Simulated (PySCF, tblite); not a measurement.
**C4H12AsB: geometry, infrared bands and NMR shifts**

Aim: predict the infrared bands and NMR shifts of C4H12AsB (`C=CCC[BH2-][AsH3+]`).

The runs use tblite 0.8.0 and PySCF 2.14.0, with density-fitted response routines of our own; the level of theory stands in each step. All values are computed, except where a source is named. Atoms count from 0, in the outputs and in this text.

### 1 The starting structure

18 atoms, charge 0, multiplicity 1; geometry from: force field or distance geometry start.

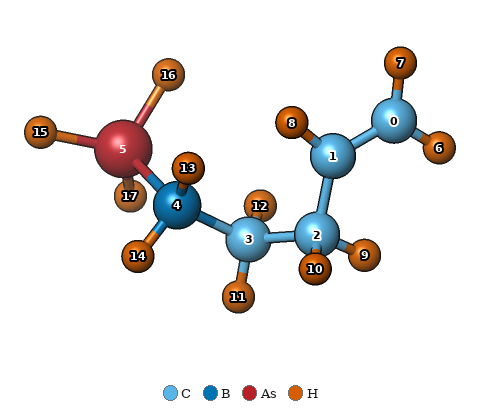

The starting geometry (carbon blue, boron blue, arsenic red, hydrogen orange), atoms numbered.

### 2 Relaxing the molecule with GFN2-xTB

The job: settings as JSON, then the geometry in Å.

```
{"job": {"kind": "relax", "xc": "GFN2-xTB", "basis": "xTB"}, "charge": 0, "multiplicity": 1}
C     -2.540100    -0.710900     0.594600
C     -1.462700     0.057800     0.537800
C     -1.173200     1.027900    -0.529100
C      0.102500     0.641800    -1.206700
B      1.359100     0.603800    -0.246600
As     2.409600    -1.068600    -0.794400
H     -3.332000    -0.672500    -0.161300
H     -2.660700    -1.387900     1.422900
H     -0.744300    -0.074600     1.358900
H     -2.000500     0.928100    -1.275800
H     -1.190000     2.072500    -0.171500
H      0.289300     1.313400    -2.040800
H     -0.061500    -0.399200    -1.583700
H      1.114800     0.636000     0.905500
H      2.043300     1.546300    -0.537300
H      3.882900    -1.045000    -0.284100
H      1.615500    -2.285400    -0.177400
H      2.339200    -1.177000    -2.352200
```

Command:

```
$ OMP_NUM_THREADS=1 python probes_run.py task.json out
```

One launch serves the whole session: the jobs run in the order shown.

Log:

```text
step      E/eV     max force
  0    -494.75067    1.735
  1    -494.95243    1.322
  2    -495.23222    1.369
  3    -495.45246    1.781
  4    -495.57903    1.041
  5    -495.63474    0.546
  6    -495.66186    0.465
  7    -495.68254    0.475
  8    -495.71276    0.523
  9    -495.73765    0.467
 10    -495.75411    0.364
 11    -495.76562    0.306
 12    -495.77541    0.248
 13    -495.78193    0.208
 14    -495.78653    0.167
 15    -495.79063    0.157
 16    -495.79483    0.155
 17    -495.79845    0.145
 18    -495.80058    0.098
 19    -495.80168    0.089
 20    -495.80264    0.088
 21    -495.80383    0.085
 22    -495.80510    0.089
 23    -495.80618    0.093
 24    -495.80707    0.074
 25    -495.80804    0.087
 26    -495.80931    0.104
 27    -495.81074    0.093
 28    -495.81193    0.084
 29    -495.81269    0.071
 30    -495.81326    0.057
 31    -495.81380    0.050
 32    -495.81430    0.047
 33    -495.81476    0.047
 34    -495.81523    0.051
 35    -495.81575    0.057
 36    -495.81628    0.052
 37    -495.81666    0.041
 38    -495.81689    0.033
 39    -495.81707    0.029
 40    -495.81727    0.034
 41    -495.81749    0.036
 42    -495.81773    0.034
 43    -495.81795    0.033
 44    -495.81818    0.038
 45    -495.81842    0.044
 46    -495.81867    0.032
 47    -495.81891    0.037
 48    -495.81917    0.035
 49    -495.81948    0.043
 50    -495.81978    0.041
 51    -495.82004    0.032
 52    -495.82024    0.034
 53    -495.82039    0.030
 54    -495.82051    0.025
 55    -495.82059    0.018
 56    -495.82065    0.017
 57    -495.82070    0.017
 58    -495.82074    0.016
 59    -495.82078    0.012
 60    -495.82082    0.013
 61    -495.82085    0.014
 62    -495.82089    0.015
 63    -495.82095    0.020
 64    -495.82100    0.019
 65    -495.82105    0.020
 66    -495.82112    0.023
 67    -495.82123    0.026
 68    -495.82142    0.049
 69    -495.82170    0.064
 70    -495.82200    0.055
 71    -495.82226    0.043
 72    -495.82248    0.039
 73    -495.82278    0.048
 74    -495.82320    0.064
 75    -495.82372    0.061
 76    -495.82424    0.074
 77    -495.82479    0.080
 78    -495.82416    0.210
 79    -495.82591    0.103
 80    -495.82667    0.095
 81    -495.82865    0.253
 82    -495.83049    0.077
 83    -495.83187    0.090
 84    -495.82858    0.384
 85    -495.83384    0.091
 86    -495.83494    0.091
 87    -495.83371    0.378
 88    -495.83843    0.079
 89    -495.83994    0.077
 90    -495.84081    0.337
 91    -495.84394    0.075
 92    -495.84490    0.071
 93    -495.84695    0.109
 94    -495.84785    0.104
 95    -495.84960    0.087
 96    -495.85085    0.089
 97    -495.85223    0.076
 98    -495.85346    0.089
 99    -495.85428    0.124
100    -495.85522    0.113
101    -495.85672    0.136
102    -495.85904    0.110
103    -495.86454    0.164
104    -495.86868    0.210
105    -495.86913    0.349
106    -495.87473    0.175
107    -495.87723    0.186
108    -495.88034    0.111
109    -495.88187    0.117
110    -495.88280    0.072
111    -495.88368    0.085
112    -495.88459    0.074
113    -495.88513    0.060
114    -495.88556    0.045
115    -495.88615    0.050
116    -495.88643    0.037
117    -495.88663    0.033
118    -495.88680    0.033
119    -495.88704    0.049
120    -495.88734    0.039
121    -495.88776    0.043
122    -495.88821    0.043
123    -495.88867    0.042
124    -495.88923    0.047
125    -495.88988    0.047
126    -495.89058    0.060
127    -495.89129    0.072
128    -495.89213    0.072
129    -495.89320    0.090
130    -495.89443    0.096
131    -495.89562    0.081
132    -495.89678    0.083
133    -495.89787    0.063
134    -495.89888    0.072
135    -495.89978    0.076
136    -495.90055    0.065
137    -495.90124    0.064
138    -495.90183    0.081
139    -495.90261    0.054
140    -495.90348    0.066
141    -495.90389    0.043
142    -495.90440    0.047
143    -495.90526    0.056
144    -495.90677    0.085
145    -495.90879    0.090
146    -495.91116    0.132
147    -495.90845    0.308
148    -495.91516    0.098
149    -495.91713    0.100
150    -495.92170    0.173
151    -495.92449    0.154
152    -495.93210    0.206
153    -495.93880    0.266
154    -495.94183    0.143
155    -495.94533    0.253
156    -495.94757    0.198
157    -495.94991    0.143
158    -495.95398    0.130
159    -495.95593    0.101
160    -495.95833    0.152
161    -495.96033    0.107
162    -495.96212    0.103
163    -495.96398    0.200
164    -495.96542    0.111
165    -495.96749    0.085
166    -495.97008    0.109
167    -495.97223    0.113
168    -495.97389    0.150
169    -495.97457    0.316
170    -495.97784    0.101
171    -495.97954    0.128
172    -495.98220    0.130
173    -495.98504    0.168
174    -495.98844    0.214
175    -495.99183    0.171
176    -495.99419    0.397
177    -495.99711    0.087
178    -495.99906    0.085
179    -496.00156    0.087
180    -496.00297    0.143
181    -496.00416    0.143
182    -496.00505    0.107
183    -496.00557    0.057
184    -496.00599    0.058
185    -496.00641    0.051
186    -496.00689    0.042
187    -496.00718    0.040
188    -496.00766    0.041
189    -496.00816    0.044
190    -496.00868    0.047
191    -496.00905    0.038
192    -496.00936    0.060
193    -496.00967    0.053
194    -496.01017    0.061
195    -496.01084    0.069
196    -496.01172    0.092
197    -496.01281    0.108
198    -496.01410    0.110
199    -496.01524    0.127
200    -496.01622    0.142
201    -496.01741    0.095
202    -496.01888    0.074
203    -496.02008    0.082
204    -496.02139    0.104
205    -496.02232    0.056
206    -496.02286    0.056
207    -496.02308    0.082
208    -496.02330    0.075
209    -496.02345    0.029
210    -496.02359    0.023
211    -496.02368    0.023
212    -496.02377    0.025
213    -496.02386    0.029
214    -496.02397    0.025
215    -496.02409    0.022
216    -496.02419    0.019
217    -496.02428    0.020
218    -496.02436    0.019
219    -496.02444    0.018
220    -496.02451    0.020
221    -496.02457    0.019
222    -496.02463    0.014
223    -496.02467    0.014
224    -496.02470    0.015
225    -496.02473    0.015
226    -496.02476    0.012
227    -496.02479    0.011
228    -496.02481    0.011
229    -496.02483    0.009
```

Relaxation path: (not every step is listed)

```csv
step,energy from step 0 (eV),largest force (eV/Å)
0,0.0000,1.7350
1,-0.2018,1.3220
2,-0.4815,1.3694
3,-0.7018,1.7807
4,-0.8284,1.0406
5,-0.8841,0.5461
6,-0.9112,0.4647
7,-0.9319,0.4755
8,-0.9621,0.5233
29,-1.0620,0.0707
50,-1.0691,0.0414
71,-1.0716,0.0425
92,-1.0942,0.0708
113,-1.1345,0.0596
134,-1.1482,0.0717
155,-1.1947,0.2528
176,-1.2435,0.3968
197,-1.2621,0.1081
218,-1.2737,0.0194
224,-1.2740,0.0151
225,-1.2741,0.0153
226,-1.2741,0.0118
227,-1.2741,0.0109
228,-1.2741,0.0110
229,-1.2742,0.0086
```

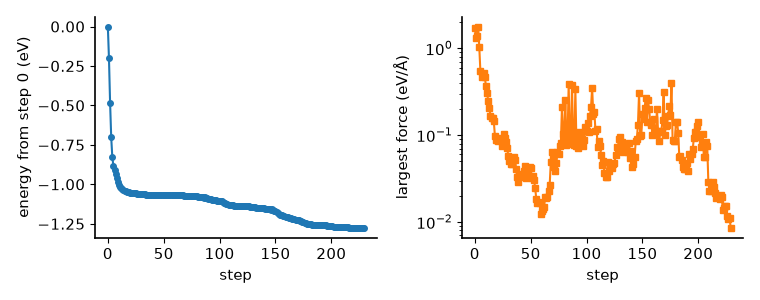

Energy and largest force along the relaxation.

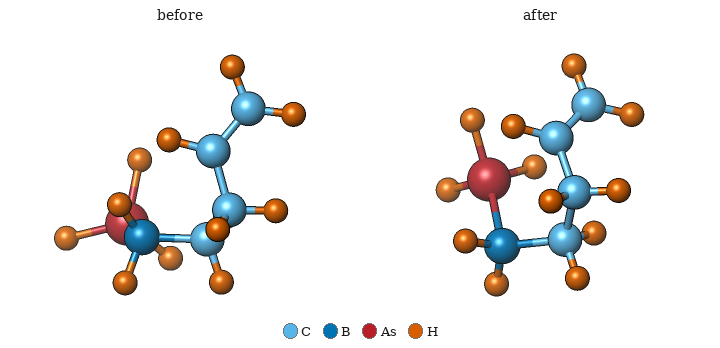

The geometry before (left) and after (right).

Distances of close pairs at the start and the end, largest changes first:

```csv
bond,before (Å),after (Å),change (Å)
B4–As5,2.050,2.156,+0.106
As5–H16,1.579,1.490,-0.088
As5–H17,1.563,1.482,-0.082
As5–H15,1.559,1.490,-0.070
C2–C3,1.495,1.539,+0.044
C3–B4,1.582,1.620,+0.038
C2–H9,1.119,1.094,-0.025
C1–C2,1.471,1.494,+0.023
```

The end geometry stands in the next job.

### 3 Infrared spectrum with GFN2-xTB

The job: settings as JSON, then the geometry in Å.

```
{"job": {"kind": "ir", "xc": "GFN2-xTB", "basis": "xTB"}, "charge": 0, "multiplicity": 1}
C     -1.784767    -1.217605     0.156157
C     -1.160507    -0.105597     0.513508
C     -1.189827     1.163131    -0.273930
C     -0.048680     1.182881    -1.307035
B      1.446236     0.965497    -0.722340
As     1.640524    -1.126416    -0.239585
H     -2.408673    -1.255866    -0.722942
H     -1.736918    -2.120372     0.746413
H     -0.572622    -0.084434     1.429241
H     -2.148403     1.254719    -0.792384
H     -1.076209     2.014788     0.397976
H     -0.093538     2.142959    -1.826131
H     -0.272456     0.417479    -2.062506
H      1.716351     1.523660     0.290646
H      2.301728     1.023919    -1.555074
H      3.011683    -1.705562    -0.299548
H      1.265130    -1.959714     0.937319
H      1.102189    -2.107149    -1.210959
```

Log:

```text
mode    cm-1     km/mol
  1      62.0      3.11
  2      85.2      2.02
  3     133.3      4.27
  4     170.2      0.99
  5     186.5      1.06
  6     219.5      7.13
  7     263.9      0.37
  8     302.7      6.64
  9     325.7      2.26
 10     396.9      7.10
 11     422.4      0.44
 12     631.1      3.55
 13     718.6      1.67
 14     774.4      8.80
 15     827.5     20.76
 16     866.6     41.79
 17     879.4     21.07
 18     911.7    559.85
 19     925.5     12.07
 20     976.2     43.16
 21    1002.6     32.92
 22    1013.1     66.75
 23    1016.7     71.05
 24    1038.3     36.25
 25    1050.6      0.76
 26    1112.5      3.90
 27    1163.2      0.22
 28    1180.2     51.30
 29    1217.6      3.28
 30    1266.2      0.28
 31    1307.0      3.20
 32    1324.7      2.11
 33    1408.0      1.45
 34    1482.2      1.63
 35    1490.3      3.87
 36    1694.8     12.73
 37    1982.7    565.00
 38    1995.4    535.67
 39    2051.3    465.14
 40    2395.9    173.11
 41    2463.4    129.95
 42    2893.0     66.42
 43    2950.4     24.88
 44    2968.8     48.85
 45    2974.4     91.34
 46    2990.4     54.36
 47    3071.5     24.06
 48    3101.9     42.47
```

The strongest bands and the atoms that carry them (share of the mass-weighted mode):

```csv
cm⁻¹,km/mol,atoms
912,559.9,"H17 26 %, H14 24 %, H16 20 %, H15 17 %"
1017,71.0,"H16 24 %, H15 24 %, H8 19 %, H6 13 %"
1983,565.0,H16 97 %
1995,535.7,H15 97 %
2051,465.1,H17 98 %
2396,173.1,H14 92 %
2463,129.9,H13 92 %
2974,91.3,"H11 78 %, H8 10 %"
```

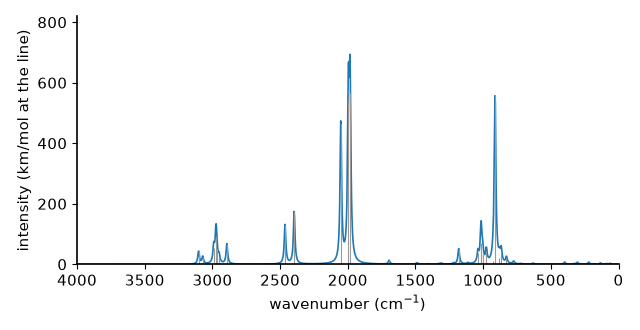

The infrared spectrum from these modes, unscaled. Lines are broadened to a width of 14 cm⁻¹ (Lorentzian).

### 4 Shielding tensors: PBE0/pcSseg-1

Settings changed since step 3:

```diff
@@ -1,2 +1,2 @@
-{"job": {"kind": "ir", "xc": "GFN2-xTB", "basis": "xTB"}, "charge": 0, "multiplicity": 1}
+{"job": {"kind": "nmr", "xc": "PBE0", "basis": "pcSseg-1"}, "charge": 0, "multiplicity": 1}
 C     -1.784767    -1.217605     0.156157
```

Level: GIAO PBE0/pcSseg-1 NMR shielding, non-relativistic, gas phase.

Log:

```text
coarse grid: 62896 points
cycle   1  E = -2419.4549419772  dE = -3.937e-01  |g| = 8.473e-01  |ddm| = 3.682e+00
cycle   2  E = -2419.4280048189  dE =  2.694e-02  |g| = 7.956e-01  |ddm| = 1.234e+00
cycle   3  E = -2419.5379198048  dE = -1.099e-01  |g| = 1.238e-01  |ddm| = 7.984e-01
cycle   4  E = -2419.5410183914  dE = -3.099e-03  |g| = 5.863e-02  |ddm| = 1.492e-01
cycle   5  E = -2419.5418130482  dE = -7.947e-04  |g| = 1.226e-02  |ddm| = 5.237e-02
cycle   6  E = -2419.5418493794  dE = -3.633e-05  |g| = 3.876e-03  |ddm| = 1.253e-02
cycle   7  E = -2419.5418529367  dE = -3.557e-06  |g| = 5.506e-04  |ddm| = 3.653e-03
final grid: 133584 points
cycle   8  E = -2419.5418020646  dE = -1.125e-07  |g| = 6.014e-04  |ddm| = 2.557e-03
cycle   9  E = -2419.5418020487  dE =  1.587e-08  |g| = 7.013e-04  |ddm| = 1.289e-03
cycle  10  E = -2419.5418021464  dE = -9.770e-08  |g| = 4.564e-05  |ddm| = 6.120e-04
cycle  11  E = -2419.5418021469  dE = -4.989e-10  |g| = 2.244e-05  |ddm| = 6.391e-05
converged SCF energy = -2419.5418021469

GIAO shielding tensors (ppm)
atom      isotropic    diamagn.    paramagn.     s11        s22        s33       span
  0 C       61.729     255.699    -193.970    -52.205     76.086    161.305    213.511
  1 C       29.504     258.593    -229.089   -100.186     24.389    164.308    264.494
  2 C      149.070     245.850     -96.780    134.394    155.087    157.729     23.336
  3 C      160.072     248.411     -88.339    144.308    163.597    172.310     28.003
  4 B      120.060     185.379     -65.319     97.362    123.806    139.013     41.652
  5 As    1723.867    2877.681   -1153.813   1658.204   1688.557   1824.841    166.637
  6 H       26.213      31.940      -5.726     22.252     25.728     30.660      8.408
  7 H       26.485      31.729      -5.244     22.544     26.126     30.784      8.240
  8 H       24.990      34.048      -9.058     20.433     26.047     28.490      8.057
  9 H       29.305      30.407      -1.102     25.121     27.244     35.549     10.428
 10 H       29.500      30.046      -0.546     26.543     27.174     34.784      8.241
 11 H       30.324      29.456       0.867     25.473     28.300     37.198     11.725
 12 H       30.948      31.939      -0.991     27.810     30.109     34.925      7.115
 13 H       29.173      28.553       0.620     25.319     28.852     33.348      8.029
 14 H       29.065      28.596       0.468     24.281     28.990     33.924      9.643
 15 H       27.988      28.719      -0.731     20.504     21.276     42.183     21.679
 16 H       27.914      30.565      -2.651     20.359     23.642     39.741     19.383
 17 H       28.398      30.491      -2.093     21.651     23.796     39.746     18.095
```

Run time: 37 s. Hardware: 1 thread of Arm Neoverse V2, shared host; peak memory 0.78 GiB.

Shifts follow as δ = σ(reference) − σ, with reference shieldings (ppm) from runs at the same level and on the same kind of geometry: ¹H TMS 31.72, ¹³C TMS 186.9, ¹¹B BF3·OEt2 100.1, ⁷⁵As AsH3 1989. The references are single molecules in the gas phase. Shifts against hydride references such as AlH4− lie on their own scale. Atoms listed in one row are averaged.

```csv
atoms,environment,σ (ppm),δ (ppm)
C1,alkene CH,29.5,157.4
C0,terminal =CH2 carbon,61.7,125.2
C2,allylic sp3 CH2,149.1,37.9
C3,sp3 CH2 bonded to B,160.1,26.9
H8,hydrogen on an alkene CH,24.99,6.73
H6,hydrogen on a terminal =CH2 carbon,26.21,5.50
H7,hydrogen on a terminal =CH2 carbon,26.48,5.23
"H15, H16, H17",hydrogen on an arsenic bonded to B,28.10,3.62
"H13, H14","hydrogen on a boron bonded to C, As",29.12,2.60
"H9, H10",hydrogen on an allylic sp3 CH2,29.40,2.31
"H11, H12",hydrogen on an sp3 CH2 bonded to B,30.64,1.08
B4,"boron bonded to C, As, 2 H",120.1,-20.0
As5,"arsenic bonded to B, 3 H",1724,265
```

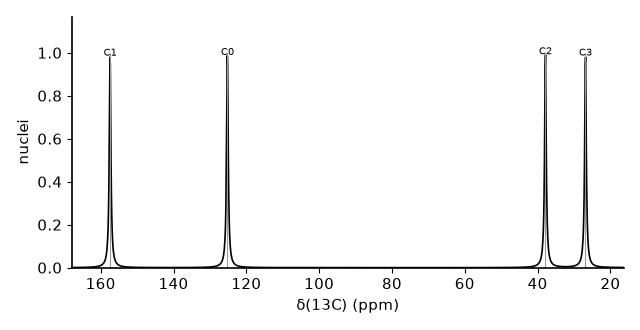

¹³C lines at the computed shifts, without couplings. Lines are broadened to a width of 0.52 ppm (Lorentzian).

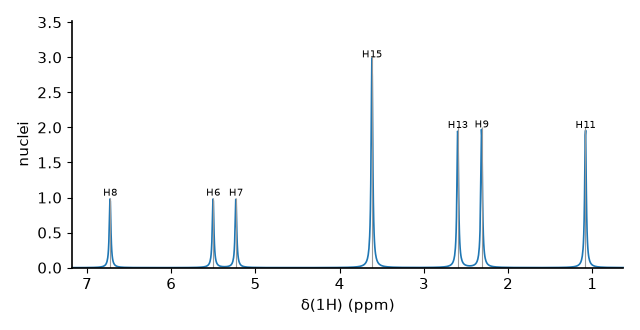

¹H lines at the computed shifts, without couplings. Lines are broadened to a width of 0.02 ppm (Lorentzian).

The run also stored atomic charges by several schemes (e):

```csv
atoms,Mulliken,IAO,Hirshfeld,ESP fit
C0,-0.14,-0.34,-0.11,-0.48
C1,-0.31,-0.13,-0.03,-0.11
C2,-0.13,-0.26,-0.07,-0.08
C3,-0.41,-0.36,-0.14,-0.05
B4,0.03,-0.36,-0.05,0.09
As5,-0.07,0.52,0.33,0.28
```

Hirshfeld charges:

C0 -0.11; C1 -0.03; C2 -0.07; C3 -0.14; B4 -0.05; As5 0.33; H6 0.04; H7 0.04; H8 0.04; H9 0.04; H10 0.04; H11 0.04; H12 0.02; H13 -0.09; H14 -0.08; H15 -0.01; H16 0.00; H17 0.00

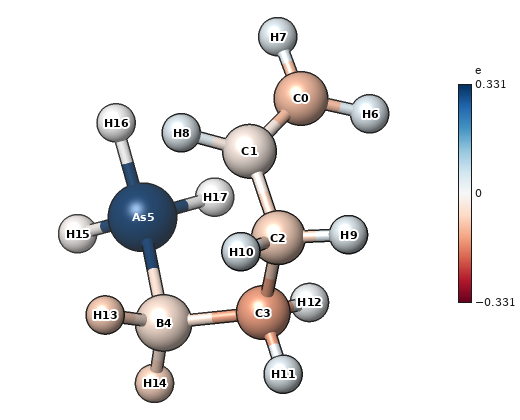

Hirshfeld charges, as colours on the atoms.

Mayer bond orders: C0–C1 1.94, C1–C2 1.04, C2–C3 1.03, C3–B4 0.94, B4–As5 0.58.

### 5 Outcome

```
                                                              quantity                                         value
                             strongest single infrared mode (GFN2-xTB)                         1983 cm⁻¹, 565 km/mol
                                          zero-point energy (GFN2-xTB)                                 88.2 kcal/mol
                                ¹³C shifts against TMS (PBE0/pcSseg-1)                  157.4, 125.2, 37.9, 26.9 ppm
¹H shifts against TMS (PBE0/pcSseg-1, means over atoms taken as alike)  6.73, 5.50, 5.23, 3.62, 2.60, 2.31, 1.08 ppm
                           ¹¹B shifts against BF3·OEt2 (PBE0/pcSseg-1)                                     -20.0 ppm
                              ⁷⁵As shifts against AsH3 (PBE0/pcSseg-1)                                       265 ppm
```

In words: Relaxing lowered the energy by 1.274 eV in 229 steps; the close pair that moved most is B4–As5, from 2.050 to 2.156 Å. All 48 modes are real, so the xTB geometry is a minimum. The strongest single mode, at 1983 cm⁻¹, moves mainly H16. Unscaled tight-binding wavenumbers are off by several per cent, some by more. Its intensities can rank the bands wrongly. C1 (alkene CH) lies farthest downfield among carbon, at 157.4 ppm; an sp2 carbon of a C=C bond. H8 (hydrogen on an alkene CH) lies farthest downfield among hydrogen, at 6.73 ppm; olefinic region. At PBE0/pcSseg-1: The widest tensor belongs to C1: span 264 ppm, with a paramagnetic part of -229 ppm. Spin-orbit coupling is left out, which matters for shieldings and couplings at and beside the heavy atoms.
